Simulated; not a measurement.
# AlN: electron bands

A single layer of AlN with a hexagonal cell, flat, a = 3.127 Å in the plane. The plot shows bands taken from an HSE06 calculation by the program (a plane-wave cutoff of 420 eV and 6 × 6 × 1 k-points). Dots are the computed points. Zero is the top of the valence band.

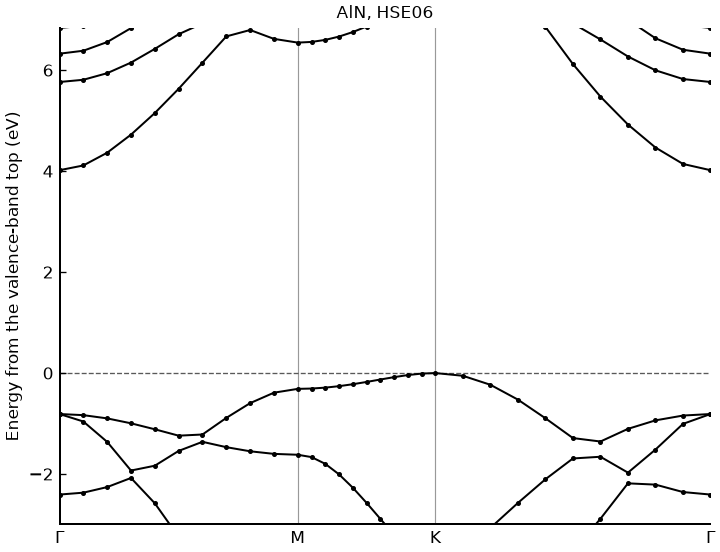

## Read from the plot

1. Where on the path is the highest filled state?
2. Where is the bottom of the conduction band?
3. Is the gap on this path direct, and how large is it?

## Answers

1. At K.
2. At Γ.
3. Indirect, 4.02 eV; the smallest vertical gap is 4.83 eV.

Cost of the run (SCF and bands, HSE06, AlN, 2 atoms, k-mesh 6×6×1, cutoff 420 eV): 25 s of wall time on 12 threads of Arm Neoverse V2, shared host.
